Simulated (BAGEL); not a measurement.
# [SF3]+ (SMILES F[S+](F)F): FCI/STO-3G (density fitting with cc-pvqz-jkfit)

Aim: the vertical ionisation energy of [SF3]+ at FCI/STO-3G (density fitting with cc-pvqz-jkfit), from 2 runs. 

The results are computed with BAGEL 1.2.2.

## Step 1: The structure to begin with

[SF3]+: 4 atoms, total charge +1, spin state singlet. SMILES: `F[S+](F)F`. The shape is that of a PBE0-D4/def2-TZVP optimisation.

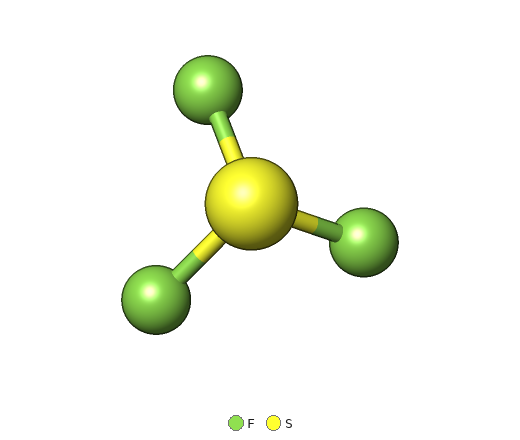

The structure, seen from a chosen angle (fluorine green, sulfur yellow).

## Step 2: A single-point energy at FCI/STO-3G (density fitting with cc-pvqz-jkfit)

input.json

```json
{ "bagel" : [

{
  "title" : "molecule",
  "basis" : "sto-3g",
  "df_basis" : "cc-pvqz-jkfit",
  "angstrom" : true,
  "geometry" : [
    { "atom" : "F", "xyz" : [       0.623020,       0.191030,       1.167760 ] },
    { "atom" : "S", "xyz" : [       0.432770,      -0.058560,      -0.301740 ] },
    { "atom" : "F", "xyz" : [      -0.545420,      -1.197460,      -0.238600 ] },
    { "atom" : "F", "xyz" : [      -0.510370,       1.064990,      -0.627420 ] }
  ]
},

{
  "title" : "hf",
  "charge" : 1
},

{
  "title" : "fci",
  "nstate" : 1,
  "charge" : 1,
  "ncore" : 8
}

]}
```

The run is started by

```sh
$ BAGEL_NUM_THREADS=1 BAGEL input.json > input.out
```

Standard output:

```text
* using 1 threads per process

  ===============================================================
  ===============================================================

  *** Geometry ***

  { "atom" : "F", "xyz" : [      1.177337,      0.360994,      2.206747 ] },
  { "atom" : "S", "xyz" : [      0.817817,     -0.110662,     -0.570206 ] },
  { "atom" : "F", "xyz" : [     -1.030694,     -2.262871,     -0.450889 ] },
  { "atom" : "F", "xyz" : [     -0.964460,      2.012539,     -1.185652 ] },

  Number of auxiliary basis functions:      466

  Since a DF basis is specified, we compute 2- and 3-index integrals:
    o Being stored without compression. Storage requirement is 0.002 GB

  Number of basis functions:       24
  Number of electrons      :       43

    * METHOD: MOLECULE                             0.15

  *** RHF ***

  === Nuclear Repulsion ===
   208.1441922264

      * DIIS with orbital gradients will be used.

  === RHF iteration (sto-3g) ===
      0       -686.69435818          0.02648149           0.02
      1       -686.85743099          0.00608160           0.01
      2       -686.86569306          0.00180753           0.01
[... 6 lines of this table left out ...]
      9       -686.86749682          0.00000001           0.02
    * SCF iteration converged.

    * Permanent dipole moment:
           (   -0.496755,     0.067216,     0.346357) a.u.

    * METHOD: HF                                   0.21

  ---------------------------
        FCI calculation
  ---------------------------

  Performs exactly the same way as Knowles & Handy 1984 CPL

  o alpha-beta strings
      length:          1120
  o size of the space
      determinant space:  313600
      spin-adapted space: 95200

  o single displacement lists (alpha)
      length:         29120
  o single displacement lists (beta)
      length:         29120

     guess   0:   closed 1111111111111...     open ................

  === FCI iteration ===

      0  0      -686.86749682     8.08e-04      1.34
      1  0      -686.97411562     3.86e-04      1.27
      2  0      -686.99057414     2.02e-04      1.24
[... 16 lines of this table left out ...]
     19  0      -686.99587835     7.77e-10      1.41
    ** throwing out 1 trial vectors **
     20  0      -686.99587835     4.45e-10      1.58
    ** throwing out 1 trial vectors **
     21  0      -686.99587835     2.28e-10      1.81
    ** throwing out 1 trial vectors **
     22  0      -686.99587835     1.02e-10      1.43
    ** throwing out 1 trial vectors **
     23  0 *    -686.99587835     4.63e-11      1.36

     * ci vector, state   0, <S^2> = 0.0000
       2222222222222...    -0.9487120400
       222222222222..2.     0.0538469581
       222222222222.2..     0.0538460722

    * METHOD: FCI                                 32.29

  ===============================================================
```

It took 33 s on 1 thread of AMD EPYC 7R43 (Zen 3), shared host; peak memory 0.8 GiB.

## Step 3: Doublet [SF3]2+, same level

input.json

```json
{ "bagel": [

{
  "title": "molecule",
  "basis": "sto-3g",
  "df_basis": "cc-pvqz-jkfit",
  "angstrom": true,
  "geometry": [
    { "atom": "F", "xyz": [    0.623020,    0.191030,    1.167760 ] },
    { "atom": "S", "xyz": [    0.432770,   -0.058560,   -0.301740 ] },
    { "atom": "F", "xyz": [   -0.545420,   -1.197460,   -0.238600 ] },
    { "atom": "F", "xyz": [   -0.510370,    1.064990,   -0.627420 ] }
  ]
},
{ "title": "hf", "charge": 3 },
{ "title": "fci", "nstate": 1, "charge": 2, "ncore": 8, "nspin": 1 }

]}
```

The run is started by

```sh
$ BAGEL_NUM_THREADS=1 BAGEL input.json > input.out
```

Standard output:

```text
* using 1 threads per process

  ===============================================================
  ===============================================================

  *** Geometry ***

  { "atom" : "F", "xyz" : [      1.177337,      0.360994,      2.206747 ] },
  { "atom" : "S", "xyz" : [      0.817817,     -0.110662,     -0.570206 ] },
  { "atom" : "F", "xyz" : [     -1.030694,     -2.262871,     -0.450889 ] },
  { "atom" : "F", "xyz" : [     -0.964460,      2.012539,     -1.185652 ] },

  Number of auxiliary basis functions:      466

  Since a DF basis is specified, we compute 2- and 3-index integrals:
    o Being stored without compression. Storage requirement is 0.002 GB

  Number of basis functions:       24
  Number of electrons      :       43

    * METHOD: MOLECULE                             0.17

  *** RHF ***

  === Nuclear Repulsion ===
   208.1441922264

[... 8 lines left out ...]
    * SCF iteration converged.
[... 1 line left out ...]
    * Permanent dipole moment:
[... 65 lines left out ...]
     * ci vector, state   0, <S^2> = 0.7500
       222222222222a...     0.8915382203
       222222a222222...     0.1299443150
       2222222222b2a.a.     0.0880929441
       22222222222baa..     0.0880917161
       222222222222...a    -0.0776720459
       222222b22222a..a    -0.0657250604
       2222222222a2b.a.     0.0606281623
       22222222222aba..     0.0606275676
       22222222222ba.a.     0.0606244833
       2222222222b2aa..    -0.0606220580
       222222222b2a2..a     0.0545148256
       22222222b2a22..a     0.0545129491
       222222222a2a2..b    -0.0512718506
       22222222a2a22..b    -0.0512704312

    * METHOD: FCI                                170.94

  ===============================================================
```

Wall time 2.9 min (1 thread of AMD EPYC 7R43 (Zen 3), shared host); peak memory 2.5 GiB.

## Step 4: Outcome

Level: FCI/STO-3G (density fitting with cc-pvqz-jkfit), 8 core orbitals frozen.

| quantity | value |
| --- | --- |
| singlet [SF3]+: total energy | -686.99588 Eh |
| doublet [SF3]2+: total energy | -686.32950 Eh |
| vertical ionisation energy (to the doublet dication) | 18.133 eV |

**Reading.** Removing an electron at fixed nuclei costs 18.13 eV (418 kcal/mol). In a minimal basis such a difference can be off by several eV, whatever the method.
